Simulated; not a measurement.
# NaAuI2: one candidate of a structure search

The task: take a trial cell of NaAuI2 to zero force and stress.

Computed with an electronic-structure code (DFT PBE, scalar-relativistic, plane waves, PAW, unless a step's input says otherwise).

### Step 1. The starting structure

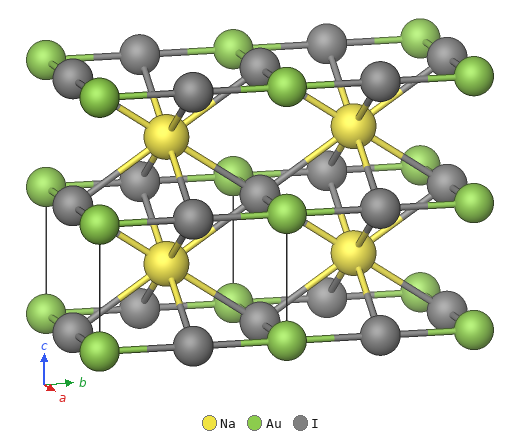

Start, viewed slightly off an axis; sodium yellow, gold green, iodine grey. 1×2×2 cells are drawn. Atoms on the faces are drawn again on the opposite ones.

As a file:

```cif
data_structure
_symmetry_space_group_name_H-M 'P4/mmm'
_symmetry_Int_Tables_number 123
_cell_length_a 5.5440
_cell_length_b 5.5440
_cell_length_c 3.6914
_cell_angle_alpha 90.000
_cell_angle_beta 90.000
_cell_angle_gamma 90.000
_cell_volume 113.46
loop_
_atom_site_label
_atom_site_type_symbol
_atom_site_symmetry_multiplicity
_atom_site_Wyckoff_symbol
_atom_site_fract_x
_atom_site_fract_y
_atom_site_fract_z
_atom_site_occupancy
Na1 Na 1 d 0.50000 0.50000 0.50000 1
Au1 Au 1 a 0.00000 0.00000 0.00000 1
I1 I 2 f 0.50000 0.00000 0.00000 1
```

Recipe of the guess: perovskite family, infinite layers (P4/mmm, No. 123). Lengths come from tabulated atomic sizes and are only a guess.

### Step 2. The guess as it stands, on a coarse mesh

input.yaml reads:

```yaml
crystal:
  lattice:
    - [5.544, 0.0, 0.0]
    - [0.0, 5.544, 0.0]
    - [0.0, 0.0, 3.69141761]
  atoms:
    - { symbol: Na, position: [0.5, 0.5, 0.5] }
    - { symbol: Au, position: [0.0, 0.0, 0.0] }
    - { symbol: I, position: [0.5, 0.0, 0.0] }
    - { symbol: I, position: [0.0, 0.5, 0.0] }
basis:
  ecutwfc: 420
kpoints:
  mp_grid: { grid: [4, 4, 6] }
hamiltonian:
  xc: pbe
scf:
  occupations: { method: gaussian, width: 0.1 }
  lower_state_search: "off"
output:
  forces: true
  stress: true
  eigenvalues: true
```

The run is started by

```bash
$ dft run input.yaml --threads 1 --pin off --max-ram 2048MiB --backend cpu --events-out ev --progress --plain --runs-dir out
```

Log, cut to the lines that bear on the results:

```text
Warning: RAYON_NUM_THREADS=1 ignored (pool sized by the plan → 1); use --threads N
[...]
Pseudopotentials: kind: paw
Pseudopotential: Na, paw, valence charge 9, recommended cutoff 420 eV (normal), Na.paw
Pseudopotential: Au, paw, valence charge 19, recommended cutoff 420 eV (normal), Au.paw
Pseudopotential: I, paw, valence charge 17, recommended cutoff 420 eV (normal), I.paw
Functional definition: PBE
[...]
Crystal: 4 atoms, lattice volume = 113.459 Å³
Basis set: ecut = 420 eV, 2225 PW (Γ), exchange–correlation on 80×80×50 points (8 copies of the dense FFT grid, shifted against one another)
Bands: 38, of which v1, the nominal top of the filled ones, is band 31 counted from 1 (30 counted from 0)
Symmetry: 16 space group operations
[...]
SCF converged after 7 iterations
Free energy (F): -29663.169430 eV
[...]
E sigma→0 (E₀):  -29663.169309 eV
Entropy (-TS):   -0.000242 eV (-0.061 meV/atom)
Fermi energy:    9.018516 eV
[...]
--- Forces (eV/Å), atoms counted from 1 ---
  atom   1  Na     0.00000000     0.00000000     0.00000000
  atom   2  Au    -0.00000000    -0.00000000     0.00000000
  atom   3  I      0.00000000    -0.00000000     0.00000000
  atom   4  I      0.00000000    -0.00000000     0.00000000
[...]
--- Stress (GPa, compression-positive) ---
        5.339036       0.000000       0.000000
        0.000000       5.339036       0.000000
        0.000000       0.000000       7.076779
  P = ⅓ Tr σ = 5.9183 GPa (59.183 kbar)
--- Band table (eV; the first three rows and the last of 24) ---
[...]
```

Run time: 6.3 s. Hardware: 1 thread of Arm Neoverse V1, shared host; peak memory 0.4 GiB.

The probe gives pressure 5.9 GPa, largest force 0.00 eV/Å, gap on this mesh none (metal). A cheap, loose relaxation comes first.

### Step 3. A loose first relaxation

Changes to input.yaml since step 2:

```diff
@@ -23 +23,6 @@
   eigenvalues: true
+relax:
+  adjacent_minimum: "off"
+  f_tol: 0.04
+  max_steps: 70
+  cell: { stress_tol: 0.4 }
```

The run is started by

```bash
$ dft run input.yaml --threads 1 --pin off --max-ram 2048MiB --backend cpu --events-out ev --progress --plain --runs-dir out
```

Log:

```text
Warning: RAYON_NUM_THREADS=1 ignored (pool sized by the plan → 1); use --threads N
Engine: dft, aarch64-unknown-linux-gnu
Pseudopotentials: kind: paw
Pseudopotential: Na, paw, valence charge 9, recommended cutoff 420 eV (normal), Na.paw
Pseudopotential: Au, paw, valence charge 19, recommended cutoff 420 eV (normal), Au.paw
Pseudopotential: I, paw, valence charge 17, recommended cutoff 420 eV (normal), I.paw
Functional definition: PBE
  parameter kappa = 0.804
  parameter beta = 0.06672455060314922
  exchange = pbe_x(kappa = kappa, mu = beta*pi^2/3)
  correlation = pbe_c(beta = beta)
Crystal: 4 atoms, lattice volume = 113.459 Å³
Basis set: ecut = 420 eV, 2225 PW (Γ), exchange–correlation on 80×80×50 points (8 copies of the dense FFT grid, shifted against one another)
Bands: 38, of which v1, the nominal top of the filled ones, is band 31 counted from 1 (30 counted from 0)
Symmetry: 16 space group operations
Space group: P4/mmm (ITA 123), of the structure as read, at distance tolerance 4.8e-5 Å
k-points: 24 of 96
Non-local potential: Na, projectors of the file, l = 0: 3, l = 1: 2, l = 2: 1
Non-local potential: Au, projectors of the file, l = 0: 3, l = 1: 2, l = 2: 2, l = 3: 1
Non-local potential: I, projectors of the file, l = 0: 2, l = 1: 2, l = 2: 2, l = 3: 2
PAW form: soft (Blöchl's): semilocal exchange-correlation on the pseudo side does not see the compensation charge
PAW one-centre angular grid: Na, 110 points (default); XC on 64 Gauss nodes
PAW one-centre angular grid: Au, 590 points (default); XC on 64 Gauss nodes
PAW one-centre angular grid: I, 590 points (default); XC on 64 Gauss nodes
Initial density: superposition of atomic densities (neutral atoms: chi_scale 0, normalization atom), corrected by the library's trained network
Initial wavefunctions: pseudopotential atomic-orbital guess
Functional: x = pbe(κ = 0.804, μ = 0.2195149727645171), c = pbe(β = 0.06672455060314922)
SCF iter   1: F=—  HF=-29663.169234 eV  |F-HF|=—  |Δ(HF+E_count)|=         —  Δρ=2.64e-3  dr2=4.93e-3  ethr=1.77e-3  ⟨swp⟩=7.9  Hψ=4080  notcnv=0  defer=8
preconditioner: auto → Resta (q_TF=auto, 2.467 Å⁻¹)  ε∞=4.2  [insulator: Δε(μ)=0.327 eV  Ē_g=9.940 eV  σ=0.100 eV  W_gap=0.98  n_scr=30 (ndim 8)  ℏωp=17.8 eV  f_vac=0.058  D(μ)=0.04/eV (n_scr^D=0)  ε∞_Penn≈4.2]
SCF iter   2: F=—  HF=-29663.169306 eV  |F-HF|=—  |Δ(HF+E_count)|=   7.18e-5  Δρ=1.24e-3  dr2=1.25e-3  ethr=7.95e-6  ⟨swp⟩=2.0  Hψ=1467  notcnv=0  defer=8
SCF iter   3: F=—  HF=-29663.169441 eV  |F-HF|=—  |Δ(HF+E_count)|=   1.35e-4  Δρ=4.32e-4  dr2=3.19e-4  ethr=2.01e-6  ⟨swp⟩=2.0  Hψ=1055  notcnv=0  defer=8
SCF iter   4: F=—  HF=-29663.169476 eV  |F-HF|=—  |Δ(HF+E_count)|=   3.51e-5  Δρ=1.28e-4  dr2=3.00e-5  ethr=5.14e-7  ⟨swp⟩=2.0  Hψ=1164  notcnv=0  defer=8
SCF iter   5: F=—  HF=-29663.169430 eV  |F-HF|=—  |Δ(HF+E_count)|=   4.61e-5  Δρ=3.22e-5  dr2=1.28e-6  ethr=4.83e-8  ⟨swp⟩=2.0  Hψ=1230  notcnv=0  defer=8
SCF iter   6: F=—  HF=-29663.169430 eV  |F-HF|=—  |Δ(HF+E_count)|=   4.59e-7  Δρ=1.18e-5  dr2=1.38e-7  ethr=2.06e-9  ⟨swp⟩=2.0  Hψ=1514  notcnv=0  defer=8
SCF iter   7: F=-29663.169430 eV  HF=-29663.169430 eV  |F-HF|=1.46e-9  |Δ(HF+E_count)|=   1.41e-8  Δρ=4.08e-6  dr2=1.83e-8  ethr=1.61e-10  ⟨swp⟩=10.1  Hψ=3869  notcnv=0
SCF 1 converged in 7 iterations: F = -29663.169430 eV  dr2 = 1.83e-8
relax step   1: F+E_penalty+E_count = -29663.16943012 eV  Δ(F+E_penalty+E_count) = +0.000e0 eV  max|allowed force component| = 2.643e-29 eV/Å  Δτ_max = 0.0000 Å  P = +5.918 GPa  Ω = 113.459 Å³  (7 SCF iters, dr2 threshold 1.00e-7 eV, accepted)
Crystal: 4 atoms, lattice volume = 125.023 Å³
Basis set: ecut = 420 eV, 2449 PW (Γ), exchange–correlation on 80×80×50 points (8 copies of the dense FFT grid, shifted against one another)
Initial density: handed on by an earlier stage of this run
Initial wavefunctions: those handed on with the density
iter 1 solved again at ethr=9.26e-5 eV; its pass at ethr=3.10e-3 eV (dr2=5.74e-2 eV) is discarded
SCF iter   1: F=—  HF=-29663.486968 eV  |F-HF|=—  |Δ(HF+E_count)|=         —  Δρ=4.21e-3  dr2=5.81e-2  ethr=9.26e-5  ⟨swp⟩=1.8  Hψ=5213  notcnv=0
preconditioner: auto → Resta (q_TF=auto, 2.427 Å⁻¹)  ε∞=4.1  [insulator: Δε(μ)=0.583 eV  Ē_g=9.662 eV  σ=0.100 eV  W_gap=1.00  n_scr=30 (ndim 8)  ℏωp=16.9 eV  f_vac=0.096  D(μ)=0.00/eV (n_scr^D=0)  ε∞_Penn≈4.1]
SCF iter   2: F=—  HF=-29663.470206 eV  |F-HF|=—  |Δ(HF+E_count)|=   1.68e-2  Δρ=2.02e-3  dr2=1.47e-2  ethr=9.26e-5  ⟨swp⟩=2.1  Hψ=1169  notcnv=0
SCF iter   3: F=—  HF=-29663.464220 eV  |F-HF|=—  |Δ(HF+E_count)|=   5.99e-3  Δρ=7.48e-4  dr2=3.05e-3  ethr=2.37e-5  ⟨swp⟩=2.1  Hψ=1126  notcnv=0
SCF iter   4: F=—  HF=-29663.462692 eV  |F-HF|=—  |Δ(HF+E_count)|=   1.53e-3  Δρ=2.45e-4  dr2=1.41e-4  ethr=4.93e-6  ⟨swp⟩=2.0  Hψ=1181  notcnv=0
SCF iter   5: F=—  HF=-29663.462573 eV  |F-HF|=—  |Δ(HF+E_count)|=   1.19e-4  Δρ=1.23e-4  dr2=1.45e-5  ethr=2.27e-7  ⟨swp⟩=2.1  Hψ=1447  notcnv=0
SCF iter   6: F=—  HF=-29663.462572 eV  |F-HF|=—  |Δ(HF+E_count)|=   8.72e-7  Δρ=2.60e-5  dr2=7.41e-7  ethr=2.34e-8  ⟨swp⟩=2.0  Hψ=1507  notcnv=0
SCF iter   7: F=-29663.462573 eV  HF=-29663.462573 eV  |F-HF|=3.83e-8  |Δ(HF+E_count)|=   1.05e-6  Δρ=7.21e-6  dr2=8.32e-8  ethr=6.45e-10  ⟨swp⟩=9.5  Hψ=4076  notcnv=0
SCF 2 converged in 7 iterations: F = -29663.462573 eV  dr2 = 8.32e-8
relax step   2: F+E_penalty+E_count = -29663.46257306 eV  Δ(F+E_penalty+E_count) = -2.931e-1 eV  max|allowed force component| = 2.899e-29 eV/Å  Δτ_max = 0.0000 Å  P = +1.920 GPa  Ω = 125.023 Å³  energy of the carried Pulay correction = -1.550e-3 eV  (7 SCF iters, dr2 threshold 4.00e-7 eV, accepted)
Crystal: 4 atoms, lattice volume = 131.863 Å³
Basis set: ecut = 420 eV, 2585 PW (Γ), exchange–correlation on 80×80×50 points (8 copies of the dense FFT grid, shifted against one another)
iter 1 solved again at ethr=2.44e-5 eV; its pass at ethr=3.10e-3 eV (dr2=1.51e-2 eV) is discarded
SCF iter   1: F=—  HF=-29663.562500 eV  |F-HF|=—  |Δ(HF+E_count)|=         —  Δρ=2.23e-3  dr2=1.55e-2  ethr=2.44e-5  ⟨swp⟩=2.0  Hψ=5253  notcnv=0
preconditioner: auto → Resta (q_TF=auto, 2.406 Å⁻¹)  ε∞=4.0  [insulator: Δε(μ)=0.701 eV  Ē_g=9.460 eV  σ=0.100 eV  W_gap=1.00  n_scr=30 (ndim 8)  ℏωp=16.5 eV  f_vac=0.120  D(μ)=0.00/eV (n_scr^D=0)  ε∞_Penn≈4.0]
SCF iter   2: F=—  HF=-29663.558057 eV  |F-HF|=—  |Δ(HF+E_count)|=   4.44e-3  Δρ=1.15e-3  dr2=4.47e-3  ethr=2.44e-5  ⟨swp⟩=2.0  Hψ=1198  notcnv=0
SCF iter   3: F=—  HF=-29663.556237 eV  |F-HF|=—  |Δ(HF+E_count)|=   1.82e-3  Δρ=3.69e-4  dr2=7.36e-4  ethr=7.21e-6  ⟨swp⟩=2.0  Hψ=1084  notcnv=0
SCF iter   4: F=—  HF=-29663.555899 eV  |F-HF|=—  |Δ(HF+E_count)|=   3.38e-4  Δρ=1.34e-4  dr2=3.87e-5  ethr=1.19e-6  ⟨swp⟩=2.0  Hψ=1220  notcnv=0
SCF iter   5: F=—  HF=-29663.555816 eV  |F-HF|=—  |Δ(HF+E_count)|=   8.31e-5  Δρ=6.23e-5  dr2=4.38e-6  ethr=6.23e-8  ⟨swp⟩=2.2  Hψ=1358  notcnv=0
SCF iter   6: F=-29663.555815 eV  HF=-29663.555815 eV  |F-HF|=2.72e-7  |Δ(HF+E_count)|=   6.47e-7  Δρ=1.25e-5  dr2=1.77e-7  ethr=6.45e-10  ⟨swp⟩=6.0  Hψ=4802  notcnv=0
SCF 3 converged in 6 iterations: F = -29663.555815 eV  dr2 = 1.77e-7
relax step   3: F+E_penalty+E_count = -29663.55581541 eV  Δ(F+E_penalty+E_count) = -9.324e-2 eV  max|allowed force component| = 2.658e-28 eV/Å  Δτ_max = 0.0000 Å  P = +0.817 GPa  Ω = 131.863 Å³  energy of the carried Pulay correction = -2.332e-3 eV  (6 SCF iters, dr2 threshold 4.00e-7 eV, accepted)
[... 11 lines left out ...]
relax step   4: F+E_penalty+E_count = -29663.57942205 eV  Δ(F+E_penalty+E_count) = -2.361e-2 eV  max|allowed force component| = 2.741e-29 eV/Å  Δτ_max = 0.0000 Å  P = +0.097 GPa  Ω = 137.039 Å³  energy of the carried Pulay correction = -2.894e-3 eV  (6 SCF iters, dr2 threshold 4.00e-7 eV, accepted)
[... 12 lines left out ...]
relax step   5: F+E_penalty+E_count = -29663.58895799 eV  Δ(F+E_penalty+E_count) = -9.536e-3 eV  max|allowed force component| = 6.469e-29 eV/Å  Δτ_max = 0.0000 Å  P = +0.240 GPa  Ω = 137.039 Å³  stress off target by 6.08e-1 GPa  SCF on the basis re-selected at this cell (its energy is not comparable with the rows above)  (7 SCF iters)
[... 12 lines left out ...]
relax step   6: F+E_penalty+E_count = -29663.59440690 eV  Δ(F+E_penalty+E_count) = -5.449e-3 eV  max|allowed force component| = 1.278e-28 eV/Å  Δτ_max = 0.0000 Å  P = +0.080 GPa  Ω = 139.299 Å³  energy of the carried Pulay correction = -2.483e-4 eV  (6 SCF iters, dr2 threshold 4.00e-7 eV, accepted)
iter 1 solved again at ethr=3.22e-7 eV; its pass at ethr=3.10e-3 eV (dr2=2.00e-4 eV) is discarded
SCF iter   1: F=—  HF=-29663.585177 eV  |F-HF|=—  |Δ(HF+E_count)|=         —  Δρ=4.27e-4  dr2=7.76e-6  ethr=3.22e-7  ⟨swp⟩=3.5  Hψ=6149  notcnv=0
preconditioner: auto → Resta (q_TF=auto, 2.384 Å⁻¹)  ε∞=4.0  [insulator: Δε(μ)=0.796 eV  Ē_g=9.247 eV  σ=0.100 eV  W_gap=1.00  n_scr=30 (ndim 8)  ℏωp=16.0 eV  f_vac=0.160  D(μ)=0.00/eV (n_scr^D=0)  ε∞_Penn≈4.0]
SCF iter   2: F=—  HF=-29663.592102 eV  |F-HF|=—  |Δ(HF+E_count)|=   6.93e-3  Δρ=2.15e-4  dr2=1.42e-6  ethr=1.25e-8  ⟨swp⟩=2.0  Hψ=1296  notcnv=0
SCF iter   3: F=—  HF=-29663.594552 eV  |F-HF|=—  |Δ(HF+E_count)|=   2.45e-3  Δρ=4.02e-5  dr2=2.02e-7  ethr=2.30e-9  ⟨swp⟩=2.1  Hψ=1562  notcnv=0
SCF iter   4: F=—  HF=-29663.594635 eV  |F-HF|=—  |Δ(HF+E_count)|=   8.23e-5  Δρ=8.08e-6  dr2=5.83e-8  ethr=3.26e-10  ⟨swp⟩=2.0  Hψ=1296  notcnv=0
SCF iter   5: F=—  HF=-29663.594637 eV  |F-HF|=—  |Δ(HF+E_count)|=   2.56e-6  Δρ=1.52e-6  dr2=7.99e-9  ethr=9.40e-11  ⟨swp⟩=2.0  Hψ=1239  notcnv=0
SCF iter   6: F=-29663.594637 eV  HF=-29663.594637 eV  |F-HF|=4.84e-10  |Δ(HF+E_count)|=   2.31e-8  Δρ=4.79e-7  dr2=6.52e-10  ethr=4.13e-12  ⟨swp⟩=7.1  Hψ=3717  notcnv=0
SCF 7 converged in 6 iterations: F = -29663.594637 eV  dr2 = 6.52e-10
relax step   7: F+E_penalty+E_count = -29663.59463736 eV  Δ(F+E_penalty+E_count) = -2.305e-4 eV  max|allowed force component| = 1.168e-28 eV/Å  Δτ_max = 0.0000 Å  P = +0.077 GPa  Ω = 139.299 Å³  stress off target by 2.33e-1 GPa  SCF on the basis re-selected at this cell (its energy is not comparable with the rows above)  (6 SCF iters)
basis re-selected at this cell: Δ(F+E_penalty+E_count) = -2.305e-4 eV, ΔP = -0.003 GPa vs the last step (what re-selecting the basis moved, of the pressure what is left beyond the Pulay correction that the steps carried, after the strain that the cell walked since its last selection, with what the two solves' SCF thresholds leave and, on support functions, any second-order correction that the steps lacked; it is no measure of the basis error at this ecutwfc). This SCF's stress stands 2.33e-1 GPa from its target on what of the cell is left free (relax.cell.stress_tol is 4.00e-1 GPa) and its largest allowed force component is 1.17e-28 eV/Å (relax.f_tol is 4.00e-2 eV/Å): within both
SCF converged after 6 iterations
Free energy (F): -29663.594637 eV
Harris-Foulkes:  -29663.594637 eV  (|F-HF|=4.84e-10)
Internal energy: -29663.594637 eV  (E = F + TS)
E sigma→0 (E₀):  -29663.594637 eV
Fermi energy:    6.457286 eV
--- Per-component energies (eV) ---
  E_band       = -1428.255054
  E_kinetic    = 1103.912567
  E_local      = -8570.189873  (includes V_loc(G=0)·N_el)
  E_nonlocal   = 8.416701
  E_hartree    = 3923.262997
  E_xc         = -521.998092
  E_vxc        = -580.836741  (∫ρ·V_xc dr)
  E_paw        = -19603.260102  (= ΣΔE_a)
  E_vpaw       = -1236.085865  (= ΣTr[D̂ρ^β])
  E_aug_tail   = 0.001362  (compensation charges beyond the density's cutoff)
  E_ewald      = -6003.740197
  E_smearing   = -0.000000  (= −TS)
  E_closure    = 0.000000  (closes the sum)
  Σ components = -29663.594637   (vs F -29663.594637, Δ=0.00e0)
--- Forces (eV/Å), atoms counted from 1 ---
  atom   1  Na     0.00000000    -0.00000000    -0.00000000
  atom   2  Au     0.00000000     0.00000000     0.00000000
  atom   3  I     -0.00000000    -0.00000000    -0.00000000
  atom   4  I     -0.00000000     0.00000000     0.00000000
  max |Σ_I F_I| component: 3.41e-28 eV/Å
--- Stress (GPa, compression-positive) ---
       -0.000552       0.000000       0.000000
        0.000000      -0.000552       0.000000
        0.000000       0.000000       0.233387
  P = ⅓ Tr σ = 0.0774 GPa (0.774 kbar)
--- Band table (eV; the first three rows and the last of 24) ---
  k-point 0: bands = ["-98.2519", "-49.7870", "-49.7870", "-49.6283", "-46.5288", "-38.8857", "-38.8851", "-38.8459", "-38.8440", "-38.8288", "-38.8288", "-38.6961", "-38.6961", "-38.6951", "-38.6945", "-18.4395", "-18.4336", "-18.4336", "-6.8978", "-6.2832", "2.2889", "2.2889", "2.8462", "3.1380", "3.1787", "3.2298", "3.2298", "4.2698", "4.3022", "4.3022", "4.9739", "5.0052", "7.9573", "11.0491", "12.2117", "12.7080", "13.7719", "13.7719"]
  k-point 1: bands = ["-98.2519", "-49.7870", "-49.7870", "-49.6284", "-46.5288", "-38.8856", "-38.8851", "-38.8459", "-38.8440", "-38.8288", "-38.8288", "-38.6961", "-38.6961", "-38.6950", "-38.6944", "-18.4406", "-18.4334", "-18.4334", "-6.8548", "-6.2477", "2.3492", "2.3492", "2.8522", "3.1417", "3.1819", "3.1993", "3.1993", "3.7629", "4.3499", "4.3499", "4.5566", "5.1714", "8.3800", "11.5956", "12.2985", "12.2985", "12.3731", "13.2355"]
  k-point 2: bands = ["-98.2519", "-49.7870", "-49.7870", "-49.6286", "-46.5288", "-38.8856", "-38.8851", "-38.8459", "-38.8440", "-38.8288", "-38.8288", "-38.6962", "-38.6962", "-38.6948", "-38.6942", "-18.4427", "-18.4332", "-18.4332", "-6.7654", "-6.1745", "2.4854", "2.4854", "2.7247", "2.8644", "3.1275", "3.1275", "3.1914", "3.4601", "3.8624", "4.4492", "4.4492", "5.5667", "9.1510", "11.0825", "11.0825", "11.1071", "12.1794", "12.8212"]
  k-point 23: bands = ["-98.2519", "-49.7872", "-49.7872", "-49.6288", "-46.5287", "-38.8846", "-38.8846", "-38.8449", "-38.8449", "-38.8290", "-38.8287", "-38.6963", "-38.6961", "-38.6944", "-38.6944", "-18.4437", "-18.4332", "-18.4332", "-6.2855", "-6.2855", "0.3276", "1.2189", "1.7178", "2.2789", "2.2789", "3.9218", "4.0483", "4.1768", "4.1768", "5.0922", "7.4590", "7.9291", "8.4097", "11.2309", "11.3401", "11.3401", "13.5189", "13.5189"]
--- Relaxed structure (5 steps of the walk, 5 accepted, 2 SCFs on fresh bases) ---
  F+E_penalty+E_count = -29663.59463736 eV   max|allowed force component| = 1.168e-28 eV/Å   (the final SCF, on the basis selected at the relaxed cell)
  cell:  # Å, volume = 139.2993 Å³
    - [5.722184057335625, 0.0, 0.0]
    - [0.0, 5.722184057335625, 0.0]
    - [0.0, 0.0, 4.254272113816173]
  atoms:
    - { symbol: Na, position: [0.49999999999999994, 0.49999999999999994, 0.5] }
    - { symbol: Au, position: [3.083764400858468e-35, 3.886510001907021e-36, 0.0] }
    - { symbol: I, position: [0.49999999999999994, -1.6771573439762434e-36, 0.0] }
    - { symbol: I, position: [1.0855936284650273e-36, 0.49999999999999994, 0.0] }
```

It took 51 s on 1 thread of Arm Neoverse V1, shared host; peak memory 0.43 GiB.

Relaxation path:

| step | energy from step 1 (eV/cell) | largest force component (eV/Å) | pressure (GPa) | volume (Å³) |
| --- | --- | --- | --- | --- |
| 1 | 0.0000 | 0.0000 | 5.92 | 113.46 |
| 2 | -0.2931 | 0.0000 | 1.92 | 125.02 |
| 3 | -0.3864 | 0.0000 | 0.82 | 131.86 |
| 4 | -0.4100 | 0.0000 | 0.10 | 137.04 |
| 5 | -0.4195 | 0.0000 | 0.24 | 137.04 |
| 6 | -0.4250 | 0.0000 | 0.08 | 139.30 |
| 7 | -0.4252 | 0.0000 | 0.08 | 139.30 |

Step 1 is the start. Steps 5, 7 each repeat the geometry before them on a plane-wave basis chosen anew, so the energy can jump there without any move.

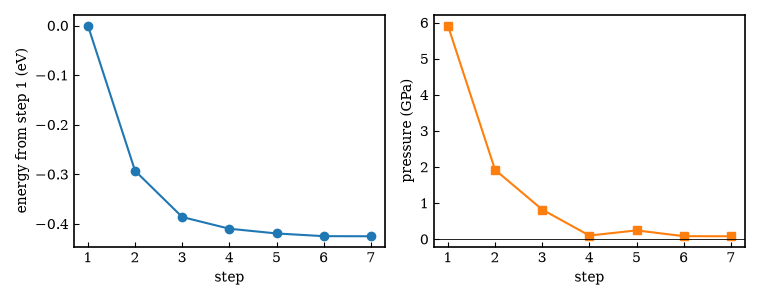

Energy and pressure along the relaxation.

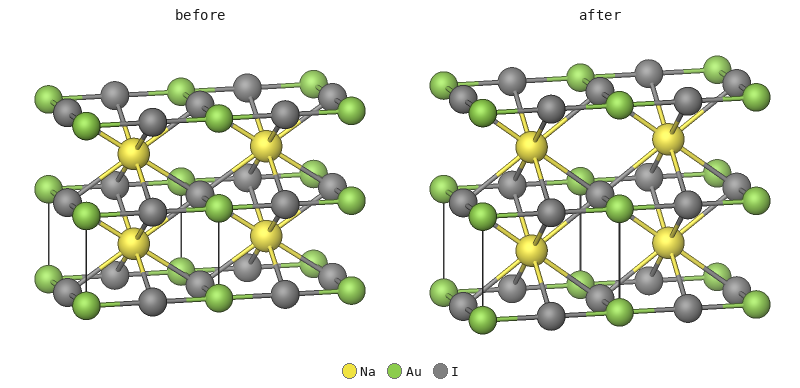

Before and after, at one scale.

|  | before | after | change |
| --- | --- | --- | --- |
| a (Å) | 5.544 | 5.722 | +3.2 % |
| b (Å) | 5.544 | 5.722 | +3.2 % |
| c (Å) | 3.691 | 4.254 | +15.2 % |
| volume (Å³/atom) | 28.36 | 34.82 | +22.8 % |
| shortest distance (Å) | 2.772 | 2.861 | +3.2 % |
| space group (0.01 Å) | P4/mmm | P4/mmm | same |

Forces and stress were held to the start's 16 operations: a distortion of lower symmetry was not tested.

(Continued in part 2 of 3.)
